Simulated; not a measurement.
**ZnFe2As2: relaxing a made-up structure**

This structure for ZnFe2As2 is made up. Its elements were placed in a known structure type with a cell scaled to their sizes. What cell does the guess relax to, and how far off was it?

Calculated with an electronic-structure code; DFT, PBEsol, plane-wave PAW, files of the set soft_1, scalar-relativistic, ferromagnetic start, cell and ions relaxed at zero pressure; PAW set soft_1.

## 1. The structure

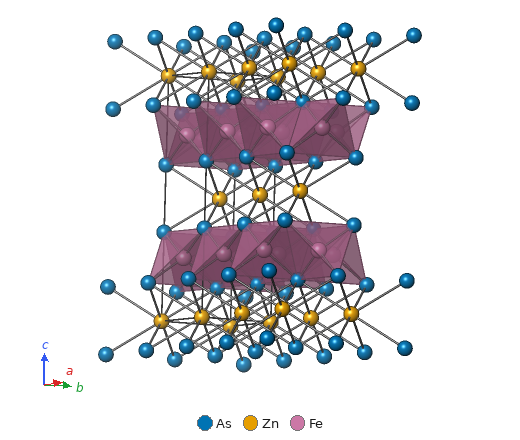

Start, viewed slightly off an axis; arsenic blue, zinc orange, iron pink. 3×1×1 cells are drawn. This picture shows the conventional cell, with its axes. Some periodic images of atoms are drawn too.

Structure file:

```cif
data_structure
_symmetry_space_group_name_H-M 'I4/mmm'
_symmetry_Int_Tables_number 139
_cell_length_a 3.4880
_cell_length_b 3.4880
_cell_length_c 10.7530
_cell_angle_alpha 90.000
_cell_angle_beta 90.000
_cell_angle_gamma 90.000
_cell_volume 130.82
loop_
_atom_site_label
_atom_site_type_symbol
_atom_site_symmetry_multiplicity
_atom_site_Wyckoff_symbol
_atom_site_fract_x
_atom_site_fract_y
_atom_site_fract_z
_atom_site_occupancy
As1 As 4 e 0.50000 0.50000 0.13770 1
Zn1 Zn 2 a 0.00000 0.00000 0.00000 1
Fe1 Fe 4 d 0.00000 0.50000 0.25000 1
```

## 2. Relaxing cell and atoms

The guess takes its coordinates from another compound and its volume from a rule, so the cell and any free coordinates are relaxed together.

The input, input.yaml:

```yaml
crystal:
  lattice:
    - [-1.744, 1.744, 5.3765]
    - [1.744, -1.744, 5.3765]
    - [1.744, 1.744, -5.3765]
  atoms:
    - { symbol: As, position: [0.6377, 0.6377, 0.0] }
    - { symbol: As, position: [0.3623, 0.3623, 0.0] }
    - { symbol: Zn, position: [0.0, 0.0, 0.0] }
    - { symbol: Fe, position: [0.75, 0.25, 0.5], spin: 3.0 }
    - { symbol: Fe, position: [0.25, 0.75, 0.5], spin: 3.0 }
magnetization:
  spin_polarized: true
kpoints:
  mp_grid: { grid: [11, 11, 11] }
scf:
  occupations: { method: fermi_dirac, width: 0.05 }
hamiltonian:
  xc: pbesol
  pseudopotentials: { kind: paw, paw: { folder: soft_1 }, xc_functional: pbe }
relax:
  f_tol: 0.015
  max_steps: 70
  cell: {}
output:
  forces: true
  stress: true
```

The run is started by

```console
> dft run input.yaml --threads 4 --pin off --max-ram 8192MiB --backend cpu --events-out ev --progress --plain --runs-dir out
```

Numbers of over 12 decimals in the logs are rounded to 6 here.

The log of the run:

```text
basis.fft_grid_basis auto: the FFT boxes are laid along the combinations [[1, 0, 1], [0, 1, 1], [0, 0, 1]] of the cell's own vectors, 3.488, 3.488 and 5.915 Å long. The dense box has 24×24×40 points. Along the cell's own vectors, as sized, it would have 40×40×40, 2.78 times as many. Of the 16 symmetry operations that the crystal satisfies within crystal.symmetry.tolerance (time reversal apart; of a slab, those that k [...]
Engine: dft, aarch64-unknown-linux-gnu
Pseudopotentials: kind: paw
Pseudopotential: As, paw, valence charge 15, recommended cutoff 420 eV (normal), soft_1/As.paw
Pseudopotential: Zn, paw, valence charge 12, recommended cutoff 420 eV (normal), soft_1/Zn.paw
Pseudopotential: Fe, paw, valence charge 16, recommended cutoff 420 eV (normal), soft_1/Fe.paw
Functional definition: PBEsol
  exchange = pbesol_x
  correlation = pbesol_c
Crystal: 5 atoms, lattice volume = 65.411 Å³
Basis set: ecut = 420 eV, 1257 PW (Γ), FFT grids on a1+a3, a2+a3, a3, exchange–correlation on 48×48×80 points (8 copies of the dense FFT grid, shifted against one another)
Bands: 48, of which v1, the nominal top of the filled ones, is band 37 counted from 1 (36 counted from 0)
Symmetry: 16 space group operations
Space group: I4/mmm (ITA 139), of the structure as read, at distance tolerance 4.0e-5 Å
Magnetic group: BNS 139.531 (UNI 1191), of the structure as read, at distance tolerance 4.0e-5 Å
k-points: 126 of 1331
Non-local potential: As, projectors of the file, l = 0: 2, l = 1: 2, l = 2: 3, l = 3: 1
Non-local potential: Zn, projectors of the file, l = 0: 2, l = 1: 2, l = 2: 3, l = 3: 1
Non-local potential: Fe, projectors of the file, l = 0: 3, l = 1: 2, l = 2: 3, l = 3: 1
PAW form: soft (Blöchl's): semilocal exchange-correlation on the pseudo side does not see the compensation charge
PAW frozen core: As, regenerated for the run's functional, and the local potential with it (the file was generated under x = pbe(κ = 0.804, μ = 0.219515), c = pbe(β = 0.066725))
PAW frozen core: Zn, regenerated for the run's functional, and the local potential with it (the file was generated under x = pbe(κ = 0.804, μ = 0.219515), c = pbe(β = 0.066725))
PAW frozen core: Fe, regenerated for the run's functional, and the local potential with it (the file was generated under x = pbe(κ = 0.804, μ = 0.219515), c = pbe(β = 0.066725))
PAW one-centre angular grid: As, 590 points (default); XC on 64 Gauss nodes
PAW one-centre angular grid: Zn, 590 points (default); XC on 64 Gauss nodes
PAW one-centre angular grid: Fe, 590 points (default); XC on 64 Gauss nodes
Initial density: superposition of atomic densities (chi_scale 0.1, normalization cell)
Starting moments: Σ|m| = 6 μB on 2 of 5 sites
Initial wavefunctions: pseudopotential atomic-orbital guess
Functional: x = pbesol(κ = 0.804, μ = 0.123457), c = pbesol(β = 0.046)
SCF iter   1: F=—  HF=-21796.607525 eV  |F-HF|=—  |Δ(HF+E_count)|=         —  Δρ=5.49e-2 (↑5.49e-2 ↓4.09e-2)  dr2=6.19e0  dr2_m=5.84e-1  M=4.544 μB ∫|m|=4.826 μB  β_m=0.30  ethr=3.10e-3  ⟨swp⟩=6.3  Hψ=47611  notcnv=0  defer=11
Mixer restart at iter 1: flushing history
preconditioner: auto → Kerker (q_TF=auto, 2.785 Å⁻¹)  [metal: Δε(μ)=0.001 eV  Ē_g=10.093 eV  σ=0.050 eV  W_gap=0.01  n_scr=24 (ndim 8)  ℏωp=28.3 eV  f_vac=0.000  D(μ)=3.88/eV (n_scr^D=32)]
spin=Collinear: Kerker preconditioning applied to the charge; magnetization (m = ρ↑ − ρ↓) channel mixes plain (no charge-response kernel on spin).
SCF iter   2: F=—  HF=-21796.982040 eV  |F-HF|=—  |Δ(HF+E_count)|=   3.75e-1  Δρ=4.70e-2 (↑3.02e-2 ↓4.70e-2)  dr2=6.05e0  dr2_m=5.93e-1  M=4.174 μB ∫|m|=4.499 μB  β_m=0.57  ethr=3.10e-3  ⟨swp⟩=2.0  Hψ=15928  notcnv=0  defer=880
SCF iter   3: F=—  HF=-21799.828523 eV  |F-HF|=—  |Δ(HF+E_count)|=    2.85e0  Δρ=5.73e-2 (↑2.34e-2 ↓5.73e-2)  dr2=6.29e0  dr2_m=7.84e-1  M=3.539 μB ∫|m|=3.932 μB  β_m=0.25  ethr=3.10e-3  ⟨swp⟩=2.7  Hψ=14938  notcnv=0  defer=891
SCF iter   4: F=—  HF=-21800.857004 eV  |F-HF|=—  |Δ(HF+E_count)|=    1.03e0  Δρ=4.16e-2 (↑3.27e-2 ↓4.16e-2)  dr2=3.22e0  dr2_m=6.94e-1  M=3.082 μB ∫|m|=3.477 μB  β_m=0.22  ethr=3.10e-3  ⟨swp⟩=2.4  Hψ=15990  notcnv=0  defer=882
SCF iter   5: F=—  HF=-21801.774482 eV  |F-HF|=—  |Δ(HF+E_count)|=   9.17e-1  Δρ=4.24e-2 (↑4.24e-2 ↓1.68e-2)  dr2=1.28e0  dr2_m=3.33e-1  M=2.354 μB ∫|m|=2.661 μB  β_m=0.75  ethr=3.10e-3  ⟨swp⟩=2.6  Hψ=15411  notcnv=0  defer=879
SCF iter   6: F=—  HF=-21802.277713 eV  |F-HF|=—  |Δ(HF+E_count)|=   5.03e-1  Δρ=1.66e-2 (↑1.66e-2 ↓1.64e-2)  dr2=2.19e-1  dr2_m=5.92e-2  M=0.636 μB ∫|m|=0.729 μB  β_m=0.63  ethr=1.73e-3  ⟨swp⟩=3.3  Hψ=21894  notcnv=0  defer=780
SCF iter   7: F=—  HF=-21802.180154 eV  |F-HF|=—  |Δ(HF+E_count)|=         —  Δρ=1.18e-2 (↑1.18e-2 ↓9.02e-3)  dr2=1.63e-1  dr2_m=3.49e-2  M=0.532 μB ∫|m|=0.614 μB  β_m=0.63  ethr=2.96e-4  ⟨swp⟩=3.0  Hψ=21957  notcnv=0  defer=818
Mixer restart at iter 7: flushing history
SCF iter   8: F=—  HF=-21802.216727 eV  |F-HF|=—  |Δ(HF+E_count)|=   3.66e-2  Δρ=1.01e-2 (↑4.88e-3 ↓1.01e-2)  dr2=2.60e-2  dr2_m=2.48e-2  M=0.411 μB ∫|m|=0.471 μB  β_m=0.71  ethr=2.20e-4  ⟨swp⟩=3.0  Hψ=21710  notcnv=0  defer=824
[...]
relax step   3: F+E_penalty+E_count = -21804.13028306 eV  Δ(F+E_penalty+E_count) = -4.443e-1 eV  max|allowed force component| = 1.234e-1 eV/Å  Δτ_max = 0.0626 Å  P = +2.014 GPa  Ω = 71.528 Å³  energy of the carried Pulay correction = -4.743e-3 eV  (14 SCF iters, dr2 threshold 5.00e-7 eV, accepted)
relax step   4: F+E_penalty+E_count = -21804.39939421 eV  Δ(F+E_penalty+E_count) = -2.691e-1 eV  max|allowed force component| = 5.894e-1 eV/Å  Δτ_max = 0.0125 Å  P = -1.605 GPa  Ω = 72.332 Å³  energy of the carried Pulay correction = -5.335e-3 eV  (12 SCF iters, dr2 threshold 5.00e-7 eV, accepted)
relax step   5: F+E_penalty+E_count = -21804.42571154 eV  Δ(F+E_penalty+E_count) = -2.632e-2 eV  max|allowed force component| = 3.012e-1 eV/Å  Δτ_max = 0.0415 Å  P = -3.107 GPa  Ω = 72.682 Å³  energy of the carried Pulay correction = -5.591e-3 eV  (10 SCF iters, dr2 threshold 5.00e-7 eV, accepted)
relax step   6: F+E_penalty+E_count = -21804.45835155 eV  Δ(F+E_penalty+E_count) = -3.264e-2 eV  max|allowed force component| = 1.174e-1 eV/Å  Δτ_max = 0.0005 Å  P = +0.368 GPa  Ω = 71.481 Å³  energy of the carried Pulay correction = -4.708e-3 eV  (10 SCF iters, dr2 threshold 5.00e-7 eV, accepted)
relax step   7: F+E_penalty+E_count = -21804.45885120 eV  Δ(F+E_penalty+E_count) = -4.996e-4 eV  max|allowed force component| = 1.879e-3 eV/Å  Δτ_max = 0.0047 Å  P = +0.015 GPa  Ω = 71.587 Å³  energy of the carried Pulay correction = -4.786e-3 eV  (8 SCF iters, dr2 threshold 5.00e-7 eV, accepted)
relax step   8: F+E_penalty+E_count = -21804.50961778 eV  Δ(F+E_penalty+E_count) = -5.077e-2 eV  max|allowed force component| = 3.240e-4 eV/Å  Δτ_max = 0.0000 Å  P = +1.275 GPa  Ω = 71.587 Å³  stress off target by 1.87e0 GPa  SCF on the basis re-selected at this cell (its energy is not comparable with the rows above)  (14 SCF iters)
relax step   9: F+E_penalty+E_count = -21804.51471931 eV  Δ(F+E_penalty+E_count) = -5.102e-3 eV  max|allowed force component| = 4.156e-3 eV/Å  Δτ_max = 0.0059 Å  P = +0.271 GPa  Ω = 72.076 Å³  energy of the carried Pulay correction = -3.720e-4 eV  (10 SCF iters, dr2 threshold 5.00e-7 eV, accepted)
relax step  10: F+E_penalty+E_count = -21804.51483495 eV  Δ(F+E_penalty+E_count) = -1.156e-4 eV  max|allowed force component| = 4.451e-4 eV/Å  Δτ_max = 0.0014 Å  P = +0.018 GPa  Ω = 72.206 Å³  energy of the carried Pulay correction = -4.726e-4 eV  (9 SCF iters, dr2 threshold 3.44e-7 eV, accepted)
relax step  11: F+E_penalty+E_count = -21804.51529204 eV  Δ(F+E_penalty+E_count) = -4.571e-4 eV  max|allowed force component| = 4.516e-4 eV/Å  Δτ_max = 0.0000 Å  P = +0.010 GPa  Ω = 72.206 Å³  stress off target by 2.03e-2 GPa  SCF on the basis re-selected at this cell (its energy is not comparable with the rows above)  (10 SCF iters)
basis re-selected at this cell: Δ(F+E_penalty+E_count) = -4.571e-4 eV, ΔP = -0.007 GPa vs the last step (what re-selecting the basis moved, of the pressure what is left beyond the Pulay correction that the steps carried, after the strain that the cell walked since its last selection, with what the two solves' SCF thresholds leave and, on support functions, any second-order correction that the steps lacked; it is no measure of the basis error at this ecutwfc). The dense FFT grid was sized anew with the basis: this SCF ran on 27×27×36 points, the steps before it on 27×27×40, so part of this shift can come from that change (see relax.cell in the input reference). [rest of the remark cut]
SCF converged after 10 iterations
Magnetization: -0.0000 μB (37.0000 up, 37.0000 down)
Absolute magnetization: 0.0000 μB (∫|ρ↑−ρ↓|, with the PAW one-centre terms)
Spin contamination: 0.0000 ħ² per cell (⟨S²⟩ above its minimum at these occupations)
Per-site moments (μB) at R_I (Å): [(1.9295499373872776e-10, 0.935302), (1.9295492655858287e-10, 0.935302), (9.793866388231061e-11, 1.251134), (-2.576798879844033e-9, 0.935302), (-2.576798749245115e-9, 0.935302)]
Free energy (F): -21804.515292 eV
Harris-Foulkes:  -21804.515292 eV  (|F-HF|=1.09e-11)
Internal energy: -21804.492352 eV  (E = F + TS)
E sigma→0 (E₀):  -21804.503822 eV
Entropy (-TS):   -0.022940 eV (-4.588 meV/atom)
Fermi energy:    14.335683 eV
--- Per-component energies (eV) ---
  E_band       = -820.592726
  E_kinetic    = 1017.547198
  E_local      = -10477.827561  (includes V_loc(G=0)·N_el)
  E_nonlocal   = 625.993508
  E_hartree    = 4902.436715
  E_xc         = -440.968616
  E_vxc        = -486.996372  (∫ρ·V_xc dr)
  E_paw        = -8508.909107  (= ΣΔE_a)
  E_vpaw       = -1304.180508  (= ΣTr[D̂ρ^β])
  E_aug_tail   = -0.002113  (compensation charges beyond the density's cutoff)
  E_ewald      = -8925.850996
  E_core_change = 3.088620  (= ΣΔE_core)
  E_smearing   = -0.022940  (= −TS)
  E_closure    = 0.000000  (closes the sum)
  Σ components = -21804.515292   (vs F -21804.515292, Δ=0.00e0)
--- Forces (eV/Å), atoms counted from 1 ---
  atom   1  As     0.00000000     0.00000000     0.00045156
  atom   2  As     0.00000000     0.00000000    -0.00045156
  atom   3  Zn     0.00000000     0.00000000     0.00000000
  atom   4  Fe     0.00000000    -0.00000000     0.00000000
  atom   5  Fe     0.00000000    -0.00000000     0.00000000
  max |Σ_I F_I| component: 1.63e-18 eV/Å
--- Stress (GPa, compression-positive) ---
        0.020296      -0.000000      -0.000000
       -0.000000       0.020296      -0.000000
        0.000000       0.000000      -0.009361
  P = ⅓ Tr σ = 0.0104 GPa (0.104 kbar)
--- Relaxed structure (9 steps of the walk, 9 accepted, 2 SCFs on fresh bases) ---
  F+E_penalty+E_count = -21804.51529204 eV   max|allowed force component| = 4.516e-4 eV/Å   (the final SCF, on the basis selected at the relaxed cell)
  cell:  # Å, volume = 72.2064 Å³
    - [-1.983197, 1.983197, 4.589700]
    - [1.983197, -1.983197, 4.589700]
    - [1.983197, 1.983197, -4.589700]
  atoms:
    - { symbol: As, position: [0.630264, 0.630264, 0] }
    - { symbol: As, position: [0.369736, 0.369736, 0] }
    - { symbol: Zn, position: [2.581193677636839e-19, 2.581193677636829e-19, 0] }
    - { symbol: Fe, position: [0.75, 0.250000, 0.500000] }
    - { symbol: Fe, position: [0.250000, 0.75, 0.500000] }
```

The job ended after 3.2 min (4 threads of Arm Neoverse V2, shared host; peak memory 0.93 GiB).

Relaxation path:

```csv
step,energy less that of the first step (eV),largest force component (eV/Å),pressure (GPa),volume (Å³)
1,0.0000,4.6760,37.12,65.41
2,-1.4815,1.4262,9.57,70.98
3,-1.9259,0.1234,2.01,71.53
4,-2.1950,0.5894,-1.61,72.33
5,-2.2213,0.3012,-3.11,72.68
6,-2.2539,0.1174,0.37,71.48
7,-2.2544,0.0019,0.01,71.59
8*,-2.3052,0.0003,1.27,71.59
9,-2.3103,0.0042,0.27,72.08
10,-2.3104,0.0004,0.02,72.21
11*,-2.3109,0.0005,0.01,72.21
```

Relaxation steps marked * repeat the geometry before them on a plane-wave basis chosen anew for their cell, so energy and pressure can jump there.

The run keeps the 16 symmetry operations that it works with, so distortions that break them were not tested.

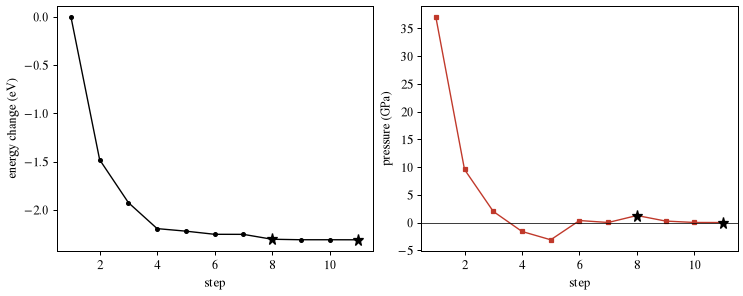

Energy and pressure along the relaxation. Stars mark steps on a basis chosen anew.

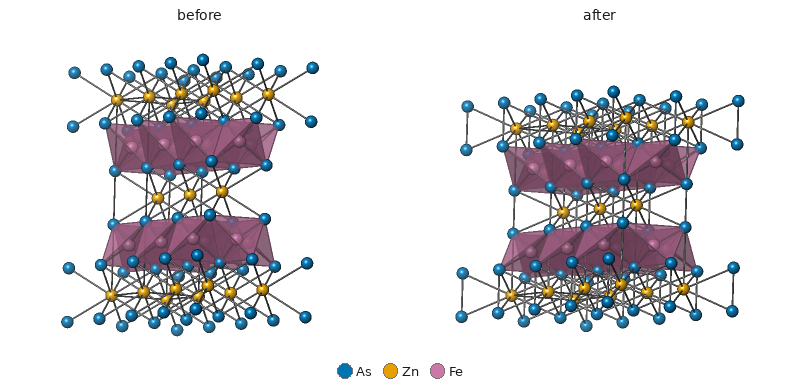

Before and after, at one scale.

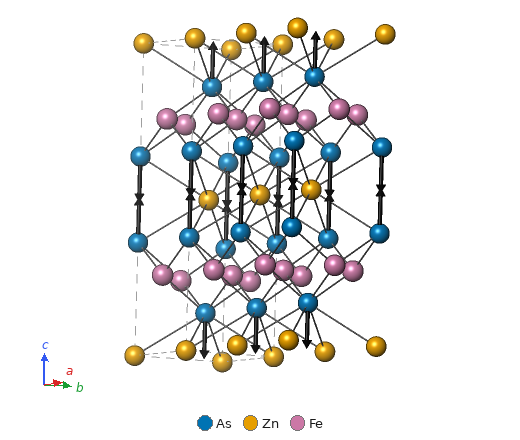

Displacements in the relaxation, exaggerated, measured against the changing cell; the longest in the cell stands for 0.07 Å. 3×1×1 conventional cells are drawn. Some periodic images of atoms are drawn too.

```csv
cell as run,before,after,change
a (Å),5.915,5.379,-9.1 %
b (Å),5.915,5.379,-9.1 %
c (Å),5.915,5.379,-9.1 %
α (°),145.70,136.73,-6.2 %
β (°),145.70,136.73,-6.2 %
γ (°),49.29,62.86,+27.5 %
volume (Å³/atom),13.08,14.44,+10.4 %
```

The atoms that moved most (Å, as changes of fractional coordinates times the final cell):

```csv
atom,dx,dy,dz,length
As1,0.000,0.000,-0.068,0.068
As2,0.000,0.000,0.068,0.068
```

Final coordinates:

```
As Zn Fe
1.0
    -1.98320    1.98320    4.58970
     1.98320   -1.98320    4.58970
     1.98320    1.98320   -4.58970
As Zn Fe
2 1 2
Cartesian
  0.0000 0.0000 5.7854
  0.0000 0.0000 3.3940
  0.0000 0.0000 0.0000
  0.0000 1.9832 2.2949
  1.9832 0.0000 2.2949
```

This step gave:

```yaml
free_energy: -21804.5153 eV
energy_at_zero_smearing: -21804.5038 eV
smearing_term_ts: 0.02294 eV
fermi_energy: 14.34 eV
electrons: 74
symmetry_operations: 16
pressure: 0.01041 GPa
```

The shortest distance of each pair, which need not be the same contact before and after:

```csv
pair,guess (Å),relaxed (Å)
As–Fe,2.121,2.267
As–As,2.961,2.391
Fe–Fe,2.466,2.805
Fe–Zn,3.204,3.033
As–Zn,2.877,3.049
```

The relaxation ends with a largest force component of 4.5e-4 eV/Å and a pressure of 0.01 GPa. No moment survives the cycle: this start ends non-magnetic.

## 3. Outcome

* space group, relaxed: I4/mmm
* conventional cell: a = 3.966, b = 3.966, c = 9.179 Å; α = 90.0°, β = 90.0°, γ = 90.0°
* volume per atom: 14.44 Å³ (guess 13.08)
* total moment: 0.00 μB in the cell of 5 atoms

What this shows: ZnFe2As2 relaxes to I4/mmm with a = 3.966, b = 3.966 and c = 9.179 Å. The guessed volume was 9 % too small. The space group I4/mmm was held in the relaxation, so the end point is a stationary structure within it and may be a saddle against distortions or other arrangements. The moments died out from this one start and weren't seeded again at the relaxed cell. Mesh and cutoff weren't tested. A vector of the cell changed its length by 9 %, more than the volume shows. No dispersion term is used, so weakly bound directions may come out too long. Nothing here tests whether the compound is stable against decomposition.

[Logs are printed without paths, hosts, clocks, repeated set-up lines and the standing remarks that a program may print on its own settings, such as how far it seeks lower states.]

[Hosts, paths, dates, database ids (printed as entryN), source tags and the programs' standing remarks are cut or masked in the printed files.]
